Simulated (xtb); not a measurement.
**Run report: C3H4BrF (charge +1), energy and gradient calculation**

The run: energy and gradient calculation of C3H4BrF, charge +1, multiplicity 2. Method and program: GFN0-xTB (xtb 6.7.1).

The geometry is that of the parent species in another charge or spin state. The geometry comes from this level: GFN2-xTB.

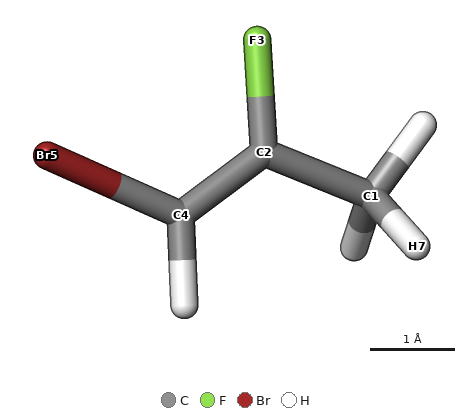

Fig. 1: The structure (stick view, seen at a tilt; atoms are numbered from 1 in the order of the input). Bond lengths as drawn: Br–C 1.89 Å, C–C 1.33 to 1.49 Å, C–F 1.35 Å and C–H 1.08 to 1.09 Å.

### The input (in.coord)
```
$coord angs
     0.0956400    -1.2252500     0.0488100  C
    -0.0123900     0.1954600    -0.4024600  C
    -0.0170800     0.3465500    -1.7390300  F
    -0.0985300     1.2527600     0.3921400  C
    -0.2378300     3.0282100    -0.2351000  Br
    -0.7671300    -1.5063200     0.6496900  H
     0.9922400    -1.3733000     0.6471900  H
     0.1432900    -1.8706800    -0.8242500  H
    -0.0982000     1.1525700     1.4630000  H
$end
```

### File .CHRG
```
1
```

### File .UHF
```
1
```

Run as:
```bash
xtb --grad --gfn0 --json -- in.coord > xtb.out
```

### Output
```
* xtb version 6.7.1
   ID    Z sym.   atoms
    1    6 C      1, 2, 4
    2    9 F      3
    3   35 Br     5
    4    1 H      6-9

           -------------------------------------------------
          |                Calculation Setup                |
           -------------------------------------------------

          program call               : xtb --grad --gfn0 --json -- in.coord
          coordinate file            : in.coord
          omp threads                :                     1

########################################################################
[WARNING] Please study the warnings concerning your input carefully
-1- prog_main_parseArguments: The use of '--gfn0' is discouraged, please use '--gfn 0' next time
########################################################################

           -------------------------------------------------
          |                 G F N 0 - x T B                 |
           -------------------------------------------------

      * Hamiltonian:
        H0-scaling (s, p, d)           2.000000    2.486800    2.270000
        zeta-weighting                 1.000000
      * Dispersion:
        s8                             2.850000
        a1                             0.800000
        a2                             4.600000
        s9                             0.000000
      * Repulsion:
        kExp                           1.500000
        rExp                           1.000000
      * Coulomb:
        alpha                          0.000000
        third order                    atomic
        anisotropic                    false
      * Polar bond correction:
        rad-shift                      0.053700
        strength                      -0.012900
        en-exp                         3.484700
        en-scale                       0.509700

          ...................................................
          :                      SETUP                      :
          :.................................................:
          :  # basis functions                  34          :
          :  # atomic orbitals                  33          :
          :  # shells                           19          :
          :  # electrons                        29          :
          :  electronic temp.          300.0000000     K    :
          :  accuracy                    1.0000000          :
          :  -> integral cutoff          0.2500000E+02      :
          :  -> integral neglect         0.1000000E-07      :
          ...................................................
  Checking positiv definite overlap ...  done.

         #    Occupation            Energy/Eh            Energy/eV
      -------------------------------------------------------------
         1        2.0000           -0.8201006             -22.3161
       ...           ...                  ...                  ...
         9        2.0000           -0.4841127             -13.1734
        10        2.0000           -0.4748105             -12.9203
        11        2.0000           -0.4712489             -12.8233
        12        2.0000           -0.4439734             -12.0811
        13        2.0000           -0.4347773             -11.8309
        14        2.0000           -0.4223005             -11.4914
        15        1.0000           -0.3984347             -10.8420 (HOMO)
        16                         -0.2463152              -6.7026 (LUMO)
        17                         -0.2403171              -6.5394
        18                         -0.1463588              -3.9826
        19                         -0.1106327              -3.0105
        20                         -0.0905495              -2.4640
       ...                                ...                  ...
        33                          0.5595569              15.2263
      -------------------------------------------------------------
                  HL-Gap            0.1521195 Eh            4.1394 eV
             Fermi-level            0.0000000 Eh            0.0000 eV

 EHT (total)                   0 d,  0 h,  0 min,  0.001 sec
 EHT setup                      ...        0 min,  0.000 sec (  2.735%)
 Coordination number            ...        0 min,  0.000 sec (  1.317%)
 EEQ model density              ...        0 min,  0.000 sec (  1.748%)
 D4 Dispersion                  ...        0 min,  0.000 sec (  5.407%)
 Integral evaluation            ...        0 min,  0.000 sec ( 27.682%)
 Cholesky factorization         ...        0 min,  0.000 sec (  1.797%)
 Zeroth order Hamiltonian       ...        0 min,  0.000 sec ( 12.393%)
 Gradient calculation           ...        0 min,  0.001 sec ( 41.561%)

         :::::::::::::::::::::::::::::::::::::::::::::::::::::
         ::                     SUMMARY                     ::
         :::::::::::::::::::::::::::::::::::::::::::::::::::::
         :: total energy             -14.265779864632 Eh    ::
         :: gradient norm              0.093129951393 Eh/a0 ::
         :: HOMO-LUMO gap              4.139382009473 eV    ::
         ::.................................................::
         :: H0 energy                -15.798542730558 Eh    ::
         :: repulsion energy           0.164928929327 Eh    ::
         :: electrostat energy         1.382682776141 Eh    ::
         :: -> Gsolv                   0.000000000000 Eh    ::
         ::    -> Gsasa                0.000000000000 Eh    ::
         ::    -> Gshift               0.000000000000 Eh    ::
         :: dispersion energy         -0.001950238347 Eh    ::
         :: short-range corr.         -0.012898601195 Eh    ::
         :: add. restraining           0.000000000000 Eh    ::
         :: total charge               1.000000000000 e     ::
         :::::::::::::::::::::::::::::::::::::::::::::::::::::

           -------------------------------------------------
          |                Property Printout                |
           -------------------------------------------------

    * Orbital Energies and Occupations

         #    Occupation            Energy/Eh            Energy/eV
      -------------------------------------------------------------
         1        2.0000           -0.8201006             -22.3161
       ...           ...                  ...                  ...
         3        2.0000           -0.6323656             -17.2075
         4        2.0000           -0.6197254             -16.8636
         5        2.0000           -0.5628298             -15.3154
         6        2.0000           -0.5370636             -14.6142
         7        2.0000           -0.5349578             -14.5569
         8        2.0000           -0.5277031             -14.3595
         9        2.0000           -0.4841127             -13.1734
        10        2.0000           -0.4748105             -12.9203
        11        2.0000           -0.4712489             -12.8233
        12        2.0000           -0.4439734             -12.0811
        13        2.0000           -0.4347773             -11.8309
        14        2.0000           -0.4223005             -11.4914
        15        1.0000           -0.3984347             -10.8420 (HOMO)
        16                         -0.2463152              -6.7026 (LUMO)
        17                         -0.2403171              -6.5394
        18                         -0.1463588              -3.9826
        19                         -0.1106327              -3.0105
        20                         -0.0905495              -2.4640
        21                         -0.0879897              -2.3943
        22                         -0.0402434              -1.0951
        23                         -0.0397729              -1.0823
        24                         -0.0270118              -0.7350
        25                         -0.0031902              -0.0868
        26                          0.0198802               0.5410
       ...                                ...                  ...
        33                          0.5595569              15.2263
      -------------------------------------------------------------
                  HL-Gap            0.1521195 Eh            4.1394 eV
             Fermi-level            0.0000000 Eh            0.0000 eV

     #   Z          covCN         q      C6AA      α(0)
     1   6 C        3.756    -0.522    36.601     8.730
     2   6 C        2.820     0.395    21.481     7.570
     3   9 F        0.788    -0.140    10.688     3.766
     4   6 C        2.831     0.094    27.333     8.540
     5  35 Br       0.997     0.001   180.627    21.684
     6   1 H        0.925     0.306     0.692     1.301
     7   1 H        0.925     0.306     0.691     1.300
     8   1 H        0.925     0.346     0.586     1.197
     9   1 H        0.927     0.214     1.030     1.587

 Mol. C6AA /au·bohr⁶  :       1289.447571
 Mol. C8AA /au·bohr⁸  :      47183.779348
 Mol. α(0) /au        :         55.674241

Wiberg/Mayer (AO) data.
largest (>0.10) Wiberg bond orders for each atom

 ---------------------------------------------------------------------------
     #   Z sym  total        # sym  WBO       # sym  WBO       # sym  WBO
 ---------------------------------------------------------------------------
     1   6 C    3.977 --     2 C    1.016     8 H    0.979     6 H    0.960
                             7 H    0.960
     2   6 C    3.800 --     4 C    1.535     3 F    1.134     1 C    1.016
                             5 Br   0.103
     3   9 F    1.391 --     2 C    1.134     5 Br   0.133
     4   6 C    3.911 --     2 C    1.535     5 Br   1.333     9 H    0.958
     5  35 Br   1.632 --     4 C    1.333     3 F    0.133     2 C    0.103
     6   1 H    0.985 --     1 C    0.960
     7   1 H    0.985 --     1 C    0.960
     8   1 H    0.991 --     1 C    0.979
     9   1 H    0.986 --     4 C    0.958
 ---------------------------------------------------------------------------

Topologies differ in total number of bonds
Writing topology from bond orders to xtbtopo.mol

 dipole moment from electron density (au)
     X       Y       Z
  -0.1609   2.0595  -0.0153  total (Debye):    5.251

           -------------------------------------------------
          | TOTAL ENERGY              -14.265779864632 Eh   |
          | GRADIENT NORM               0.093129951393 Eh/α |
          | HOMO-LUMO GAP               4.139382009473 eV   |
           -------------------------------------------------

------------------------------------------------------------------------
------------------------------------------------------------------------
 total:
 *  cpu-time:     0 d,  0 h,  0 min,  0.008 sec
 * ratio c/w:     1.000 speedup
 SCF:
 *  cpu-time:     0 d,  0 h,  0 min,  0.002 sec
 * ratio c/w:     1.000 speedup
```

### Summary

```json
{"quantity": "outcome", "value": "converged"}
{"quantity": "electrons treated", "value": "29"}
{"quantity": "total energy", "value": "−14.265780 hartree"}
{"quantity": "dispersion energy", "value": "−0.001950 hartree"}
{"quantity": "basis functions", "value": "34"}
{"quantity": "largest force", "value": "3.054 eV/Å"}
{"quantity": "hardware", "value": "1 thread of Intel Xeon (Granite Rapids), 128 GiB of memory available, shared host"}
{"quantity": "peak memory", "value": "0.065 GiB"}
```
